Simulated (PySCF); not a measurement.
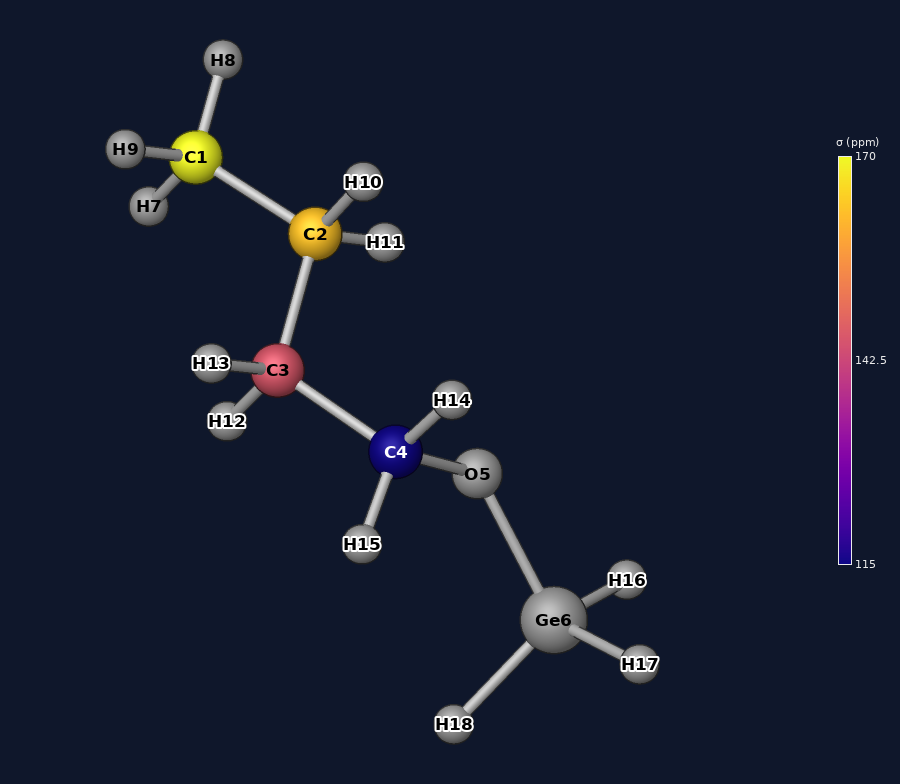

Atoms are coloured by their isotropic NMR shieldings (C only, the others grey). Geometry: an image of a reaction path computed with GFN2-xTB, not a minimum. Properties computed with GIAO PBE0/pcSseg-1 NMR shielding, non-relativistic, gas phase (PySCF 2.14.0).

List the isotropic NMR shieldings of the C atoms.

```tsv
atom	σ (ppm)
C1	169.7
C2	163.1
C3	145.9
C4	115.4
```

Time and hardware: the PBE0/pcSseg-1 NMR shielding run behind this (18 atoms in its input) took 25 s of wall time on one thread of Arm Neoverse V1, with a peak memory of 0.9 GiB. The host was shared with other jobs.
